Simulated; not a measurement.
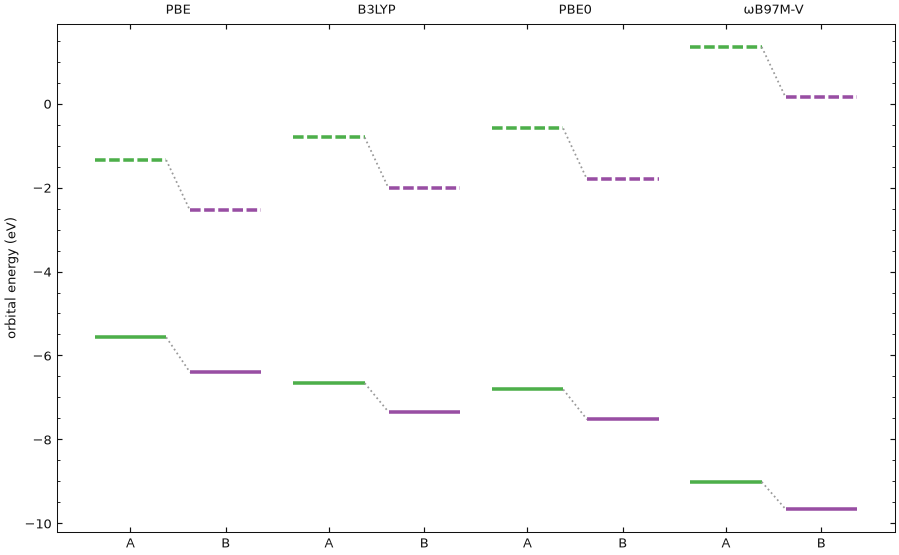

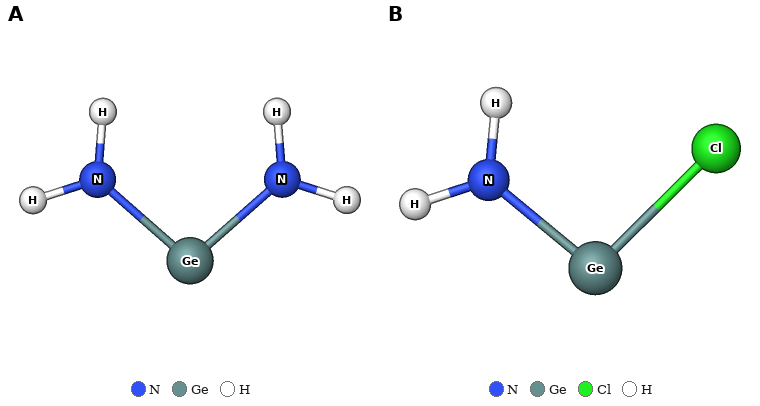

One change: A, GeN₂H₄ (SMILES [NH2][Ge][NH2]), becomes B, GeNH₂Cl (SMILES [NH2][Ge][Cl]). NH₂ on Ge is replaced by Cl. HOMO (solid) and LUMO (dashed) computed in def2-TZVPP at PBE0-D4/def2-TZVP geometries, both minima by their frequencies, gas phase. Empty levels above zero depend strongly on the basis.

> What does the change do to HOMO and LUMO?

PBE: the HOMO falls by 0.84 eV, the LUMO falls by 1.20 eV, and the separation goes from 4.22 to 3.86 eV. B3LYP: the HOMO falls by 0.69 eV, the LUMO falls by 1.21 eV, and the separation goes from 5.85 to 5.33 eV. PBE0: the HOMO falls by 0.72 eV, the LUMO falls by 1.22 eV, and the separation goes from 6.22 to 5.72 eV. ωB97M-V: the HOMO falls by 0.65 eV, the LUMO falls by 1.20 eV, and the separation goes from 10.36 to 9.81 eV.

> Do the functionals agree on the effect?

They agree on the direction for both levels; the HOMO shift lies between −0.84 and −0.65 eV and the LUMO shift between −1.22 and −1.20 eV, while the separations themselves differ by up to 6.1 eV between functionals.
